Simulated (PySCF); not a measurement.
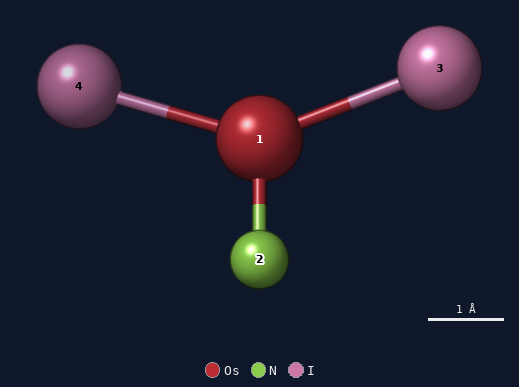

*The structure as given in the input (ball-and-stick view, seen at a tilt; atoms are numbered from 1 in the order of the input). Sticks mark near contacts.*

Bond lengths as drawn: I–Os 2.61 Å and N–Os 1.69 Å.

Frequency calculation of OsNI2

The run: frequency calculation of OsNI2, multiplicity 4. Method and program: UKS-based B3LYP, Os def2-SVP with ECP60, N def2-SVP, I def2-SVP with ECP28; non-relativistic Hamiltonian with a scalar-relativistic core potential; density fitting (PySCF 2.14.0).

**What the program printed**
```
init E= -741.010310781662
  alpha nocc = 38  HOMO = -0.215666126216457  LUMO = -0.0892224930989969
  beta  nocc = 35  HOMO = -0.280377851678125  LUMO = -0.185960682891581
  HOMO = -0.215666126216  LUMO = -0.185960682892  gap/eV = 0.80833
cycle= 1 E= -741.010310781469  delta_E= 1.93e-10  |g|= 2.18e-05  |ddm|= 1.99e-05
  alpha nocc = 38  HOMO = -0.215661827874587  LUMO = -0.0892187391745088
  beta  nocc = 35  HOMO = -0.280378136825282  LUMO = -0.18596364150991
  HOMO = -0.215661827875  LUMO = -0.18596364151  gap/eV = 0.80813
cycle= 2 E= -741.01031077772  delta_E= 3.75e-09  |g|= 9.62e-05  |ddm|= 8.07e-05
  alpha nocc = 38  HOMO = -0.215664035389784  LUMO = -0.0892205770813077
  beta  nocc = 35  HOMO = -0.280377914550105  LUMO = -0.185960589469119
  HOMO = -0.21566403539  LUMO = -0.185960589469  gap/eV = 0.80827
cycle= 3 E= -741.010310781653  delta_E= -3.93e-09  |g|= 6.18e-06  |ddm|= 6.54e-05
  alpha nocc = 38  HOMO = -0.215664942221728  LUMO = -0.0892214771176089
  beta  nocc = 35  HOMO = -0.280377892756527  LUMO = -0.185961123831038
  HOMO = -0.215664942222  LUMO = -0.185961123831  gap/eV = 0.80828
cycle= 4 E= -741.010310781679  delta_E= -2.59e-11  |g|= 7.22e-07  |ddm|= 8.16e-06
  alpha nocc = 38  HOMO = -0.215664807550283  LUMO = -0.0892213485689349
  beta  nocc = 35  HOMO = -0.28037791473873  LUMO = -0.185961015772001
  HOMO = -0.21566480755  LUMO = -0.185961015772  gap/eV = 0.80828
Extra cycle  E= -741.010310781678  delta_E= 6.82e-13  |g|= 1.21e-06  |ddm|= 1.91e-06
converged SCF energy = -741.010310781678  <S^2> = 3.7628237  2S+1 = 4.0064067
```

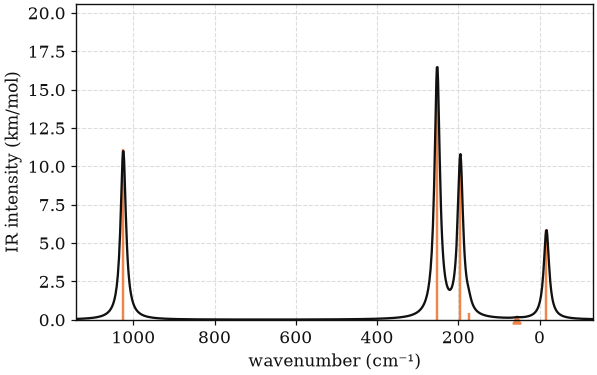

*Harmonic infrared spectrum, unscaled: sticks (degenerate modes added up, dark ones marked on the axis) with a Lorentzian envelope of 16 cm⁻¹ full width, scaled to the tallest stick; imaginary modes are drawn at negative wavenumbers.*

6 modes from 17i to 1025 cm⁻¹, 1 imaginary beyond 8i (17i cm⁻¹): not a clean minimum; so soft a mode can be a shallow saddle, an incomplete relaxation or noise of the force constants. The strongest line is at 252 cm⁻¹ (16.5 km/mol). All modes, in cm⁻¹ (km/mol): 17i (5.9), 55 (0.0), 174 (0.5), 195 (10.5), 252 (16.5), 1025 (11.1).

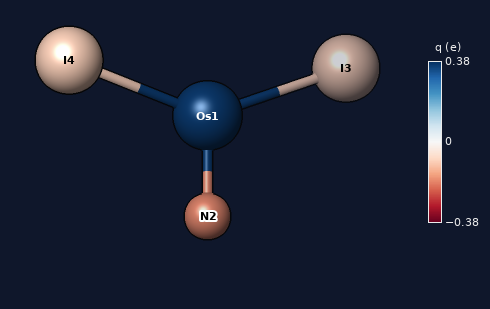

*Mulliken charges, as the colour of each atom (ball-and-stick view, seen at a tilt; atoms are numbered from 1 in the order of the input).*

By element: Os +0.36, N −0.18 and I −0.09 e.

The run was set up as follows.

**Input**
```python
from pyscf import gto, scf, dft
mol = gto.M(atom='''
Os    -0.423570     0.000000     0.000000
N     -2.116910     0.000000     0.000000
I      0.437150    -2.467080     0.000000
I      0.437150     2.467080     0.000000''',
    basis={'Os': 'def2-SVP', 'N': 'def2-SVP', 'I': 'def2-SVP'},
    ecp={'Os': 'def2-SVP', 'I': 'def2-SVP'},
    charge=0, spin=3)
mf = dft.UKS(mol, xc='B3LYP')
mf.grids.atom_grid = (75, 302)
aux = {'Os': 'def2-universal-JKFIT', 'N': 'def2-universal-JKFIT', 'I': 'def2-universal-JKFIT'}
mf = mf.density_fit(auxbasis=aux)
mf.conv_tol = 1e-09
mf.diis_space = 10
mf.max_cycle = 60
mf.verbose = 4
mf.kernel()
```

The script is an equivalent of the set-up of the self-consistent field. The run itself was carried out by a driver, which started from the orbitals of the step before it where there was one and computed the further properties.

Launch command:
```bash
OMP_NUM_THREADS=4 python axn.py task.json out
```

**Key numbers**

| quantity | value |
| --- | --- |
| outcome | converged |
| total energy | −741.010311 hartree |
| ⟨S²⟩ | 3.763 |
| zero-point energy | 0.003875 hartree |
| dipole moment | 1.65 D |
| wavenumbers, lowest and highest | 17i and 1025 cm⁻¹ |
| hardware | 4 threads of Arm Neoverse N1, 54 GiB of memory available, shared host |
| wall time | 99 s (CPU time 4.9 min) |
| peak memory | 1.2 GiB |

Checks after the run noted: a mode under 25 cm-1 is near the numerical noise.
